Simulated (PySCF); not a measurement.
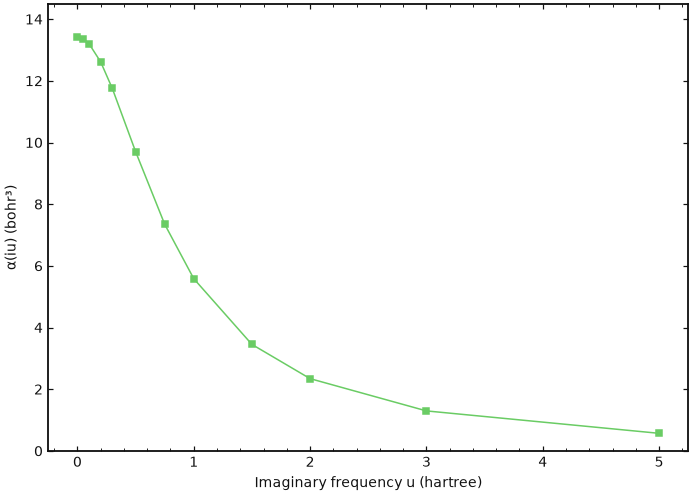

Dipole polarisability at imaginary frequency of an atom or ion with 86 electrons in the configuration [Rn]. Coupled response at the PBE0 level; PySCF, aug-cc-pVTZ-X2C, spin-free X2C-1e, unrestricted single determinants, no spin-orbit coupling.

Question: Which species is it, and what does the curve give?

Answer: Ra III (Ra²⁺). The static dipole polarisability is 13.4 bohr³; α(iu) falls to half of it near u = 0.83 hartree. The Casimir–Polder integral gives C₆ = 115 hartree bohr⁶ for two such species.
